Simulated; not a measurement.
# What BaTiO3 (model cell, started as cubic perovskite with Ti in the octahedra) distorts into

Aim: this structure of BaTiO3 (model cell, started as cubic perovskite with Ti in the octahedra) is to be tested for unstable modes, and one is followed downhill.

Main program and level: unnamed code; DFT PBEsol, scalar-relativistic, plane waves, PAW; PAW set soft_1.

## (1) Starting point

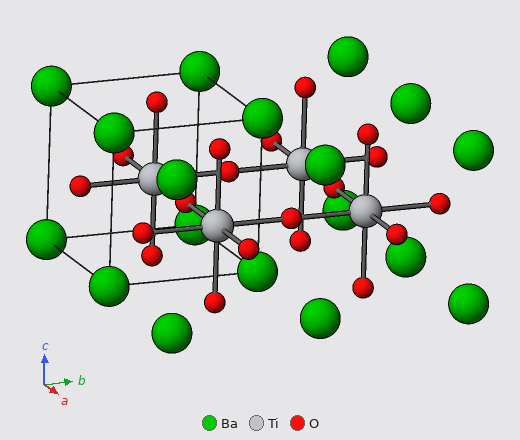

The cell as given, slightly off an axis (barium green, titanium light grey, oxygen red). 2×2×1 cells are drawn. Some periodic images of atoms are drawn too.

## (2) The dispersion

The cell comes from relaxations at this level that are not shown. Stability and thermal properties need the whole zone. Linear response on a 4×4×4 q mesh gives force constants as far as a supercell of that size would, and the tensors from the zone-centre run are typed in so that the long-range dipole term is interpolated apart.

input.yaml reads:

```yaml
crystal:
  lattice:
    - [3.9701498195, 0.0, 0.0]
    - [0.0, 3.9701498195, 0.0]
    - [0.0, 0.0, 3.9701498195]
  atoms:
    - { symbol: Ba, position: [0.0, 0.0, 0.0] }
    - { symbol: Ti, position: [0.5, 0.5, 0.5] }
    - { symbol: O, position: [0.5, 0.5, 0.0] }
    - { symbol: O, position: [0.5, 0.0, 0.5] }
    - { symbol: O, position: [0.0, 0.5, 0.5] }
kpoints:
  mp_grid: { grid: [8, 8, 8] }
hamiltonian:
  xc: pbesol
  pseudopotentials: { kind: paw, paw: { folder: soft_1 }, xc_functional: pbe }
scf:
  occupations: { method: fixed }
output:
  eigenvalues: true
phonons:
  method: dfpt
  qmesh: [4, 4, 4]
  temperatures: { t_max: 1000, t_step: 50 }
  qpath:
    path:
      - [[0.0, 0.0, 0.0], [0.0, 0.5, 0.0], [0.5, 0.5, 0.0], [0.0, 0.0, 0.0], [0.5, 0.5, 0.5], [0.0, 0.5, 0.0]]
      - [[0.5, 0.5, 0.5], [0.5, 0.5, 0.0]]
    npoints: 10
  non_analytic_term:
    high_frequency_dielectric_tensor: [[6.7286, 0.0, 0.0], [0.0, 6.7286, 0.0], [0.0, 0.0, 6.7286]]
    born_effective_charges:
      - { species: Ba, tensor: [[2.7775, 0.0, 0.0], [0.0, 2.7775, 0.0], [0.0, 0.0, 2.7775]] }
      - { species: Ti, tensor: [[7.3419, 0.0, 0.0], [0.0, 7.3419, 0.0], [0.0, 0.0, 7.3419]] }
      - { species: O, tensor: [[-2.157, 0.0, 0.0], [0.0, -2.157, 0.0], [0.0, 0.0, -5.8054]] }
      - { species: O, tensor: [[-2.157, 0.0, 0.0], [0.0, -5.8054, 0.0], [0.0, 0.0, -2.157]] }
      - { species: O, tensor: [[-5.8054, 0.0, 0.0], [0.0, -2.157, 0.0], [0.0, 0.0, -2.157]] }
    source: "zone-centre run at this cell"
```

On the command line:

```bash
> dft run input.yaml --threads 4 --pin off --max-ram 16384MiB --backend cpu --events-out ev --progress --plain --runs-dir out
```

Numbers of over 12 decimals in the logs are rounded to 6 here.

The program printed:

```text
Engine: dft, aarch64-unknown-linux-gnu
Pseudopotentials: kind: paw
Pseudopotential: Ba, paw, valence charge 10, recommended cutoff 420 eV (normal), soft_1/Ba.paw
Pseudopotential: Ti, paw, valence charge 12, recommended cutoff 420 eV (normal), soft_1/Ti.paw
Pseudopotential: O, paw, valence charge 6, recommended cutoff 420 eV (normal), soft_1/O.paw
Functional definition: PBEsol
  exchange = pbesol_x
  correlation = pbesol_c
Crystal: 5 atoms, lattice volume = 62.578 Å³
Basis set: ecut = 420 eV, 1237 PW (Γ), exchange–correlation on 54×54×54 points (8 copies of the dense FFT grid, shifted against one another)
Bands: 25, of which v1, the nominal top of the filled ones, is band 20 counted from 1 (19 counted from 0)
Symmetry: 48 space group operations
k-points: 35 of 512
Non-local potential: Ba, projectors of the file, l = 0: 3, l = 1: 2, l = 2: 2, l = 3: 2
Non-local potential: Ti, projectors of the file, l = 0: 3, l = 1: 2, l = 2: 3, l = 3: 1
Non-local potential: O, projectors of the file, l = 0: 2, l = 1: 2, l = 2: 1
PAW form: soft (Blöchl's): semilocal exchange-correlation on the pseudo side does not see the compensation charge
PAW frozen core: Ba, regenerated for the run's functional, and the local potential with it (the file was generated under x = pbe(κ = 0.804, μ = 0.219515), c = pbe(β = 0.066725))
PAW frozen core: Ti, regenerated for the run's functional, and the local potential with it (the file was generated under x = pbe(κ = 0.804, μ = 0.219515), c = pbe(β = 0.066725))
PAW frozen core: O, regenerated for the run's functional, and the local potential with it (the file was generated under x = pbe(κ = 0.804, μ = 0.219515), c = pbe(β = 0.066725))
PAW one-centre angular grid: Ba, 194 points (default); XC on 64 Gauss nodes
PAW one-centre angular grid: Ti, 590 points (default); XC on 64 Gauss nodes
PAW one-centre angular grid: O, 110 points (default); XC on 64 Gauss nodes
Initial density: superposition of atomic densities (chi_scale 0.1, normalization cell, long waves kept (reshape's long-wave potential 0.00 eV rms))
Initial wavefunctions: pseudopotential atomic-orbital guess
Functional: x = pbesol(κ = 0.804, μ = 0.123457), c = pbesol(β = 0.046)
SCF iter   1: F=—  HF=-10028.074330 eV  |F-HF|=—  |Δ(HF+E_count)|=         —  Δρ=5.64e-2  dr2=2.12e0  ethr=3.10e-3  ⟨swp⟩=4.6  Hψ=3362  notcnv=0  defer=80
preconditioner: auto → Resta (q_TF=auto, 2.532 Å⁻¹)  ε∞=5.9  [insulator: Δε(μ)=2.222 eV  Ē_g=11.632 eV  n_scr=18 (ndim 8)  ℏωp=25.7 eV  f_vac=0.000  ε∞_Penn≈5.9]
SCF iter   2: F=—  HF=-10027.687008 eV  |F-HF|=—  |Δ(HF+E_count)|=   3.87e-1  Δρ=2.34e-2  dr2=4.49e-1  ethr=3.10e-3  ⟨swp⟩=2.6  Hψ=1675  notcnv=0  defer=41
SCF iter   3: F=—  HF=-10027.628895 eV  |F-HF|=—  |Δ(HF+E_count)|=   5.81e-2  Δρ=8.75e-3  dr2=4.90e-2  ethr=1.12e-3  ⟨swp⟩=2.0  Hψ=1435  notcnv=0  defer=72
SCF iter   4: F=—  HF=-10027.632284 eV  |F-HF|=—  |Δ(HF+E_count)|=   3.39e-3  Δρ=9.79e-3  dr2=5.97e-2  ethr=1.23e-4  ⟨swp⟩=2.4  Hψ=1655  notcnv=0  defer=75
SCF iter   5: F=—  HF=-10027.621994 eV  |F-HF|=—  |Δ(HF+E_count)|=   1.03e-2  Δρ=1.41e-3  dr2=9.00e-4  ethr=1.23e-4  ⟨swp⟩=2.0  Hψ=1335  notcnv=0  defer=80
SCF iter   6: F=—  HF=-10027.622450 eV  |F-HF|=—  |Δ(HF+E_count)|=   4.56e-4  Δρ=1.87e-4  dr2=2.13e-5  ethr=2.25e-6  ⟨swp⟩=2.1  Hψ=1421  notcnv=0  defer=97
SCF iter   7: F=—  HF=-10027.622461 eV  |F-HF|=—  |Δ(HF+E_count)|=   1.07e-5  Δρ=6.04e-5  dr2=2.00e-6  ethr=5.31e-8  ⟨swp⟩=2.0  Hψ=1357  notcnv=0  defer=39
SCF iter   8: F=—  HF=-10027.622460 eV  |F-HF|=—  |Δ(HF+E_count)|=   2.87e-7  Δρ=9.33e-6  dr2=4.91e-8  ethr=5.01e-9  ⟨swp⟩=2.3  Hψ=1336  notcnv=0  defer=36
SCF iter   9: F=—  HF=-10027.622460 eV  |F-HF|=—  |Δ(HF+E_count)|=   2.27e-8  Δρ=1.96e-6  dr2=2.82e-9  ethr=1.23e-10  ⟨swp⟩=2.1  Hψ=1452  notcnv=0  defer=36
SCF iter  10: F=—  HF=-10027.622460 eV  |F-HF|=—  |Δ(HF+E_count)|=  3.87e-10  Δρ=4.08e-7  dr2=1.06e-10  ethr=7.05e-12  ⟨swp⟩=2.6  Hψ=1479  notcnv=0  defer=36
SCF iter  11: F=-10027.622460 eV  HF=-10027.622460 eV  |F-HF|=0.00e0  |Δ(HF+E_count)|=  3.64e-12  Δρ=6.69e-8  dr2=2.64e-12  ethr=1.00e-12  ⟨swp⟩=10.7  Hψ=5077  notcnv=0
SCF 1 converged in 11 iterations: F = -10027.622460 eV  dr2 = 2.64e-12
  greatest PAW one-centre occupation: 0.998 electrons in one spin orbital (limit 2), on the Ti atom at site 1 (counted from 0), in its partial waves of l = 0
NSCF: frozen V_eff on 35 k-points
NSCF: frozen V_eff on 125 k-points
DFPT response loops at q = (0, 0, 0) (fractional): preconditioner auto → none (the input reference at scf.mixing.eps_inf says where Resta's filter doesn't serve); β = 0.50; Broyden in place of MSR1
NSCF: frozen V_eff on 400 k-points
DFPT response loops at q = (0, 0, 0.25) (fractional): preconditioner auto → Resta (q_TF=auto, 2.532 Å⁻¹)  ε∞=5.7 (no band partly filled); β = 1.00, the filter's whole step (`scf.mixing.beta` (0.50) is not read by the response loops at its default; to damp them type it under 1.00, their step now; it binds the ground state too); Broyden in place of MSR1
NSCF: frozen V_eff on 250 k-points
DFPT response loops at q = (0, 0, -0.5) (fractional): mixed as the last ones told, above
NSCF: frozen V_eff on 640 k-points
DFPT response loops at q = (0, 0.25, 0.25) (fractional): mixed as the last ones told, above
NSCF: frozen V_eff on 400 k-points
DFPT response loops at q = (0, 0.25, -0.5) (fractional): mixed as the last ones told, above
NSCF: frozen V_eff on 250 k-points
DFPT response loops at q = (0, -0.5, -0.5) (fractional): mixed as the last ones told, above
NSCF: frozen V_eff on 1024 k-points
DFPT response loops at q = (0.25, 0.25, 0.25) (fractional): mixed as the last ones told, above
NSCF: frozen V_eff on 640 k-points
DFPT response loops at q = (0.25, 0.25, -0.5) (fractional): mixed as the last ones told, above
NSCF: frozen V_eff on 400 k-points
DFPT response loops at q = (0.25, -0.5, -0.5) (fractional): mixed as the last ones told, above
NSCF: frozen V_eff on 250 k-points
DFPT response loops at q = (-0.5, -0.5, -0.5) (fractional): mixed as the last ones told, above
SCF converged after 11 iterations
Free energy (F): -10027.622460 eV
Harris-Foulkes:  -10027.622460 eV  (|F-HF|=0.00e0)
Internal energy: -10027.622460 eV  (E = F + TS)
E sigma→0 (E₀):  -10027.622460 eV
Fermi energy:    10.471432 eV
--- Per-component energies (eV) ---
  E_band       = -131.058695
  E_kinetic    = 945.867596
  E_local      = -2139.799686  (includes V_loc(G=0)·N_el)
  E_nonlocal   = 310.760499
  E_hartree    = 821.911242
  E_xc         = -527.765352
  E_vxc        = -550.532329  (∫ρ·V_xc dr)
  E_paw        = -6595.139449  (= ΣΔE_a)
  E_vpaw       = -341.179415  (= ΣTr[D̂ρ^β])
  E_aug_tail   = 0.002221  (compensation charges beyond the density's cutoff)
  E_ewald      = -2843.856218
  E_core_change = 0.396686  (= ΣΔE_core)
  E_smearing   = -0.000000  (= −TS)
  E_closure    = -0.000000  (closes the sum)
  Σ components = -10027.622460   (vs F -10027.622460, Δ=0.00e0)
--- Band table (eV; the first three rows and the last of 35) ---
  k-point 0: bands = [... 16 lower, 9.3053, 10.4000, 10.4000, 10.4000, 12.2916, 12.2916, 12.2916, 14.6519, ... 1 higher]
  k-point 1: bands = [... 16 lower, 9.1666, 9.9915, 10.2784, 10.2784, 12.3116, 12.6274, 12.6274, 14.6536, ... 1 higher]
  k-point 2: bands = [... 16 lower, 8.8657, 9.2606, 10.0533, 10.0533, 12.3609, 13.3059, 13.3059, 14.6564, ... 1 higher]
  k-point 34: bands = [... 16 lower, 8.1407, 10.4714, 10.4714, 10.4714, 14.8521, 14.8521, 14.8521, 17.3389, ... 1 higher]
--- Phonons (Γ-DFPT): 4 representative perturbations + reference (Σ response iterations 12) ---
  ASR residual: 1.170e-4 → 0.000e0 eV/Å²; symmetrization residual: 4.756e-6 eV/Å²
  ASR residual per site (eV/Å²): 1.70e-5 9.22e-5 1.17e-4 1.17e-4 1.17e-4
  Γ frequencies (cm⁻¹): -187.83 -187.83 -187.83 0.00 0.00 0.00 172.22 172.22 172.22 280.11 280.11 280.11 466.98 466.98 466.98
--- Phonons (arbitrary-q DFPT): 10 irreducible q on the 4×4×4 mesh ---
  q = [0.0000, 0.0000, 0.0000] (star 1, of the zone-centre solve; hermiticity 1.54e-6, symmetrization 4.66e-13): -187.83 -187.83 -187.83 -0.00 -0.00 -0.00 172.22 172.22 172.22 280.11 280.11 280.11 466.98 466.98 466.98
  q = [0.0000, 0.0000, 0.2500] (star 6, 9 solved perturbations in 1560 linear systems a pass and spin channel, the states on 200 of 512 k-point pairs; hermiticity 1.71e-7, symmetrization 4.98e-14): -164.86 -164.86 83.58 83.58 116.94 181.23 181.23 227.57 303.64 303.65 303.65 453.41 453.41 482.96 664.63
  q = [0.0000, 0.0000, -0.5000] (star 3, 9 solved perturbations in 975 linear systems a pass and spin channel, the states on 125 of 512 k-point pairs; hermiticity 2.56e-7, symmetrization 2.04e-13): -149.96 -149.96 107.84 107.84 151.01 197.43 197.43 275.87 322.03 332.51 332.51 434.18 434.18 520.93 657.61
  q = [0.0000, 0.2500, 0.2500] (star 12, 9 solved perturbations in 2460 linear systems a pass and spin channel, the states on 320 of 512 k-point pairs; hermiticity 5.47e-7, symmetrization 1.82e-14): -144.32 83.30 102.25 121.28 210.14 216.97 242.66 256.29 285.11 317.67 351.79 437.60 457.15 481.50 687.98
  q = [0.0000, 0.2500, -0.5000] (star 12, 15 solved perturbations on 200 of 512 k-point pairs; hermiticity 3.58e-7, symmetrization 3.56e-14): -132.14 106.93 107.37 109.27 237.25 249.71 255.77 288.66 308.58 339.38 394.42 412.94 438.82 499.44 693.02
  q = [0.0000, -0.5000, -0.5000] (star 3, 9 solved perturbations in 975 linear systems a pass and spin channel, the states on 125 of 512 k-point pairs; hermiticity 3.88e-7, symmetrization 2.60e-14): -122.97 106.89 107.84 107.84 202.14 279.05 279.05 346.03 346.03 353.51 397.61 440.22 440.22 463.54 714.25
  q = [0.2500, 0.2500, 0.2500] (star 8, 4 solved perturbations in 1376 linear systems a pass and spin channel, the states on 512 of 512 k-point pairs; hermiticity 3.09e-7, symmetrization 2.85e-13): 102.37 102.37 109.58 210.56 210.56 242.96 247.53 247.53 288.36 364.50 364.50 442.36 442.36 472.01 710.89
  q = [0.2500, 0.2500, -0.5000] (star 12, 9 solved perturbations in 2460 linear systems a pass and spin channel, the states on 320 of 512 k-point pairs; hermiticity 2.13e-7, symmetrization 2.08e-13): 106.56 109.66 120.27 219.19 228.86 231.19 231.37 290.54 352.54 376.37 397.94 416.74 427.64 478.13 719.65
  q = [0.2500, -0.5000, -0.5000] (star 6, 9 solved perturbations in 1560 linear systems a pass and spin channel, the states on 200 of 512 k-point pairs; hermiticity 1.86e-7, symmetrization 1.42e-13): 119.88 120.01 120.01 190.63 224.41 224.41 244.08 378.38 378.38 380.58 386.82 430.45 430.45 443.04 735.55
  q = [-0.5000, -0.5000, -0.5000] (star 1, 4 solved perturbations in 350 linear systems a pass and spin channel, the states on 125 of 512 k-point pairs; hermiticity 8.51e-8, symmetrization 1.16e-13): 131.50 131.50 131.50 177.83 177.83 177.83 361.60 361.60 396.66 396.66 396.66 420.29 420.29 420.29 749.35
  sum rule: each row above includes the acoustic sum rule's correction from the zone centre's row sums; it moved no ω² by more than (1.41 cm⁻¹)²
  mesh force constants: q→R imaginary residual 2.40e-18; ASR residual 1.170e-4 → 0.000e0 eV/Å²; symmetrization residual 7.105e-15 eV/Å²
  interpolated dispersion: 63 rows × 15 modes
  density of states and harmonic sums: on the 16×16×16 q-mesh, interpolated from the force constants of a 4×4×4 supercell (with the dipole–dipole term of supplied tensors)
  largest difference from the sums on the solved wave vectors: F 5.51e-2 eV, S 7.07e-5 and C_V 2.07e-5 eV/K
  zero-point energy: 0.273456 eV/cell   skipped modes (ω ≤ 0): 121, of them read as no rigid motion or as one in doubt: 118 (6.157e-1 modes/cell left out, lowest -187.83 cm⁻¹)   left out of the sums: 4.11e-2 of the cell's modes: C_V's classical limit lies that fraction below 3 k_B per atom; for a crystal, a wire or a layer, F and S can be off by more, and a phonons.interpolated_qmesh denser along its periods is the remedy for the sampling
```

Elapsed: 12 min, on 4 threads of Arm Neoverse V1, shared host; peak memory 2.2 GiB.

Numbers from this step:

| Quantity | Value |
| --- | --- |
| gap on the k-mesh | 1.820 eV |
| volume per atom | 12.52 Å³ |
| sum-rule residual before enforcement | 1.17e-4 eV/Å² |
| lowest frequency on the path | -187.8 cm⁻¹ |
| point group | m-3m |
| highest frequency on the path or at a solved wavevector | 749.4 cm⁻¹ |
| highest optical mode at the zone centre (no LO-TO term) | 467.0 cm⁻¹ |
| lowest optical zone-centre mode | -187.8 cm⁻¹ |
| lowest mode on the q mesh (acoustic modes at Γ apart) | -187.8 cm⁻¹ |

Frequencies (cm⁻¹) solved at each irreducible wavevector; negative means imaginary. Frequencies by wavevector, by row:

| q in reciprocal lattice units | star | mode 1 | mode 2 | mode 3 | mode 4 | mode 13 | mode 14 | mode 15 |
| --- | --- | --- | --- | --- | --- | --- | --- | --- |
| 0 0 0 | 1 | -187.8 | -187.8 | -187.8 | 0 | 467 | 467 | 467 |
| 0 0 0.25 | 6 | -164.9 | -164.9 | 83.6 | 83.6 | 453.4 | 483 | 664.6 |
| 0 0 -0.5 | 3 | -150 | -150 | 107.8 | 107.8 | 434.2 | 520.9 | 657.6 |
| 0 0.25 0.25 | 12 | -144.3 | 83.3 | 102.2 | 121.3 | 457.1 | 481.5 | 688 |
| 0 0.25 -0.5 | 12 | -132.1 | 106.9 | 107.4 | 109.3 | 438.8 | 499.4 | 693 |
| 0 -0.5 -0.5 | 3 | -123 | 106.9 | 107.8 | 107.8 | 440.2 | 463.5 | 714.2 |
| 0.25 0.25 0.25 | 8 | 102.4 | 102.4 | 109.6 | 210.6 | 442.4 | 472 | 710.9 |
| 0.25 0.25 -0.5 | 12 | 106.6 | 109.7 | 120.3 | 219.2 | 427.6 | 478.1 | 719.6 |
| 0.25 -0.5 -0.5 | 6 | 119.9 | 120 | 120 | 190.6 | 430.4 | 443 | 735.5 |
| -0.5 -0.5 -0.5 | 1 | 131.5 | 131.5 | 131.5 | 177.8 | 420.3 | 420.3 | 749.4 |

Interpolated from a 4×4×4 q mesh, with the LO-TO term (at Γ the limit along the path; where Γ stands inside the path, tables give the limit on arrival). The phonon branches at the labelled points (cm⁻¹):

| point | branch 1 | branch 2 | branch 3 | branch 4 | branch 12 | branch 13 | branch 14 | branch 15 |
| --- | --- | --- | --- | --- | --- | --- | --- | --- |
| Γ | -188 | -188 | 0 | 0 | 450 | 467 | 467 | 660 |
| X | -150 | -150 | 108 | 108 | 434 | 434 | 521 | 658 |
| M | -123 | 107 | 108 | 108 | 440 | 440 | 464 | 714 |
| Γ | -188 | -188 | 0 | 0 | 450 | 467 | 467 | 660 |
| R | 132 | 132 | 132 | 178 | 420 | 420 | 420 | 749 |
| X | -150 | -150 | 108 | 108 | 434 | 434 | 521 | 658 |
| jump to R | 132 | 132 | 132 | 178 | 420 | 420 | 420 | 749 |
| M | -123 | 107 | 108 | 108 | 440 | 440 | 464 | 714 |

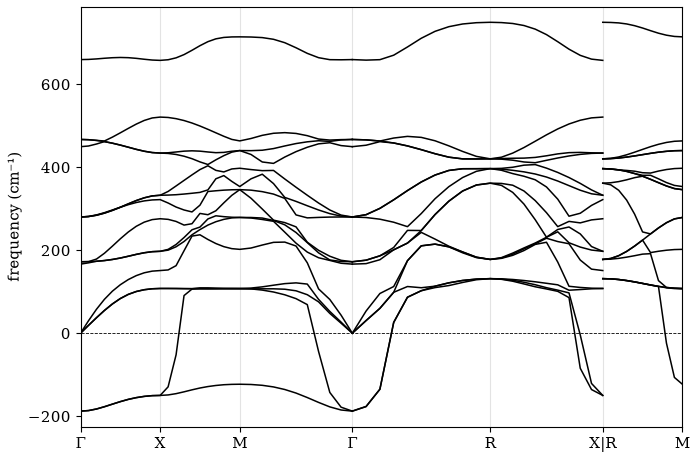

Phonon branches along the path.

Symmetry leaves 10 wavevectors to solve. The lowest mode among them, the acoustic zeros apart, lies at Γ and is imaginary, 187.8i cm⁻¹, so the energy falls along it.

## (3) The mode frozen in, largest atomic shift 0 Å

The mode followed lies at q = (0, 0, -0.5) with frequency 150.0i cm⁻¹ and is 2-fold degenerate, one of the unstable modes though not the softest. At small amplitude the distorted cell has space group no. 51 by a symmetry search on the positions. The undistorted cell that holds it gives the zero of energy on the same k mesh.

System of this step: BaTiO3 (model cell, started as cubic perovskite with Ti in the octahedra). Symmetry: Pm-3m, No. 221, cubic system. The conventional cell has a = 3.970 Å, b = 3.970 Å, c = 3.970 Å, α = 90.00°, β = 90.00°, γ = 90.00°. Nearest to Ba lie 12 O at 2.81 Å. Nearest to Ti lie 6 O at 1.99 Å. O has 2 Ti at 1.99 Å and 4 Ba at 2.81 Å nearest. Nearest to O lie 2 Ti at 1.99 Å and 4 Ba at 2.81 Å. Farther neighbours and most contacts between anions are not listed.

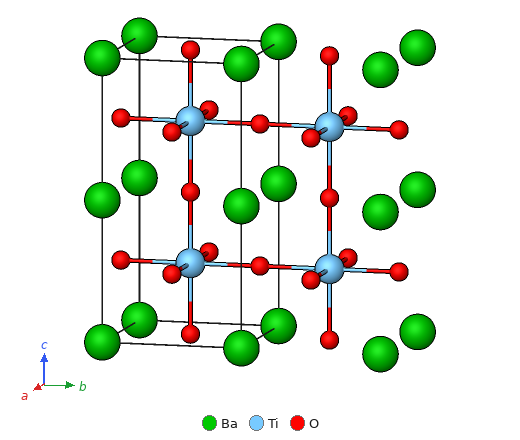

The cell of this step (barium green, titanium blue, oxygen red). 1×2×1 cells are drawn. Some periodic images of atoms are drawn too.

input.yaml reads:

```yaml
crystal:
  lattice:
    - [3.9701498195, 0.0, 0.0]
    - [0.0, 3.9701498195, 0.0]
    - [0.0, 0.0, 7.940299639]
  atoms:
    - { symbol: Ba, position: [0.0, 0.0, 0.0] }
    - { symbol: Ba, position: [0.0, 0.0, 0.5] }
    - { symbol: Ti, position: [0.5, 0.5, 0.25] }
    - { symbol: Ti, position: [0.5, 0.5, 0.75] }
    - { symbol: O, position: [0.5, 0.5, 0.0] }
    - { symbol: O, position: [0.5, 0.5, 0.5] }
    - { symbol: O, position: [0.5, 0.0, 0.25] }
    - { symbol: O, position: [0.5, 0.0, 0.75] }
    - { symbol: O, position: [0.0, 0.5, 0.25] }
    - { symbol: O, position: [0.0, 0.5, 0.75] }
kpoints:
  mp_grid: { grid: [6, 6, 4] }
hamiltonian:
  xc: pbesol
  pseudopotentials: { kind: paw, paw: { folder: soft_1 }, xc_functional: pbe }
scf:
  occupations: { method: gaussian, width: 0.02 }
output:
  forces: true
  stress: true
  eigenvalues: true
```

The program printed:

```text
[...]
Crystal: 10 atoms, lattice volume = 125.156 Å³
Basis set: ecut = 420 eV, 2459 PW (Γ), exchange–correlation on 54×54×108 points (8 copies of the dense FFT grid, shifted against one another)
Bands: 50, of which v1, the nominal top of the filled ones, is band 40 counted from 1 (39 counted from 0)
Symmetry: 32 space group operations
[...]
k-points: 30 of 144
[...]
k-point 0: bands = [... 36 lower, 9.8012, 10.4001, 10.4001, 10.4001, 12.2910, 12.2910, 12.2910, 12.4325, ... 4 higher]
  k-point 1: bands = [... 36 lower, 9.8698, 9.9916, 10.2786, 10.2786, 12.3110, 12.4110, 12.6269, 12.6269, ... 4 higher]
  k-point 2: bands = [... 36 lower, 10.0535, 10.0535, 10.0535, 10.0535, 12.3602, 12.3602, 13.3053, 13.3053, ... 4 higher]
  k-point 29: bands = [... 36 lower, 9.9558, 9.9558, 10.4465, 10.4465, 14.4747, 14.4747, 14.4747, 14.4747, ... 4 higher]
[key lines of the parts left out:]
SCF converged after 8 iterations
Free energy (F): -20055.244328 eV
Fermi energy:    11.381322 eV
P = ⅓ Tr σ = 0.0044 GPa (0.044 kbar)
```

Wall time 3.6 s (4 threads); peak memory 0.55 GiB.

Numbers from this step:

```yaml
pressure: 0.004411 GPa
gap_on_the_k_mesh: 1.819 eV
energy_from_the_undistorted_cell: 0 meV/atom
```

At this level the gap is 1.82 eV on the k-mesh of the self-consistent run, which can miss the band edges.

(Continued in part 2 of 3.)

[Logs are printed without paths, hosts, clocks, repeated set-up lines and the standing remarks that a program may print on its own settings, such as how far it seeks lower states.]

[Hosts, paths, dates, database ids (printed as entryN), source tags and the programs' standing remarks are cut or masked in the printed files.]
